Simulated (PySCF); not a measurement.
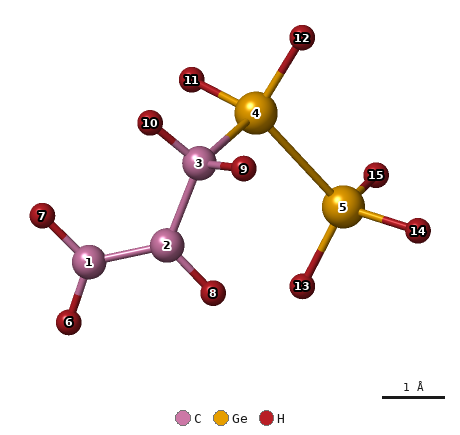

C3H10Ge2, before the relaxation. The picture is a ball-and-stick view, seen at a tilt.

The start comes from GFN2-xTB.

The calculation used PBE0-D3(BJ)/def2-SVP geometry optimisation, gas phase in PySCF.

```xyz
15

C     2.1539    0.3865   -1.0759
C     1.5031    0.1232    0.0431
C     0.7908   -1.1489    0.3275
Ge   -1.1805   -0.8731    0.1737
Ge   -1.9252    1.1285    1.2282
H     2.6399    1.3322   -1.2462
H     2.2338   -0.3438   -1.8654
H     1.4365    0.8746    0.8233
H     1.0107   -1.4865    1.3420
H     1.0969   -1.9298   -0.3683
H    -1.5475   -0.8653   -1.2915
H    -1.8912   -2.0937    0.7211
H    -1.1428    2.3409    0.8218
H    -1.8279    1.0897    2.7251
H    -3.3549    1.4736    0.9434
```

Where does the relaxation end?

The energy falls by 3.54 kcal/mol in 5 geometry steps. The largest force component goes from 0.8 to 0.0097 eV/Å. The largest moves after the best rigid fit, 0.12 Å, are those of H11 and H14. Largest moves by element: H 0.12 Å, C 0.05 Å, Ge 0.04 Å. Among the contacts that change: Ge4–Ge5 2.382 → 2.424 Å, Ge5–H13 1.499 → 1.540 Å, Ge4–H11 1.510 → 1.543 Å, C3–Ge4 1.996 → 1.979 Å. Bond angles that change, for instance: H11–Ge4–H12 103.9° → 108.5°, Ge4–Ge5–H14 113.6° → 110.3°, H13–Ge5–H14 104.9° → 108.1°. The run took of the order of 80 core-seconds on a shared host.

Final geometry:

```xyz
15

C     2.1771    0.3701   -1.1041
C     1.5210    0.1302    0.0344
C     0.7713   -1.1154    0.3568
Ge   -1.1819   -0.8746    0.1456
Ge   -1.9490    1.1381    1.2583
H     2.6822    1.3231   -1.2792
H     2.2331   -0.3789   -1.9010
H     1.4952    0.9194    0.7972
H     0.9466   -1.4356    1.3963
H     1.0650   -1.9448   -0.3056
H    -1.5023   -0.7839   -1.3607
H    -1.9132   -2.1037    0.7296
H    -1.1269    2.3572    0.7998
H    -1.7896    0.9996    2.7855
H    -3.4330    1.4073    0.9487
```

After the run, drawn alike:

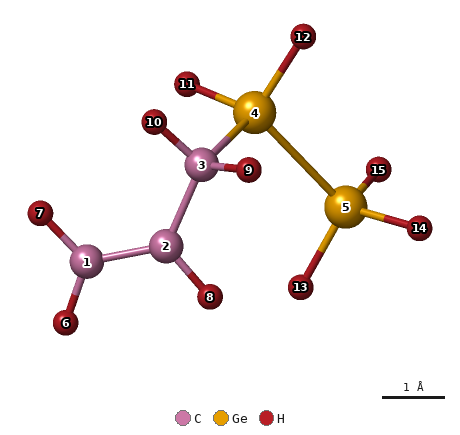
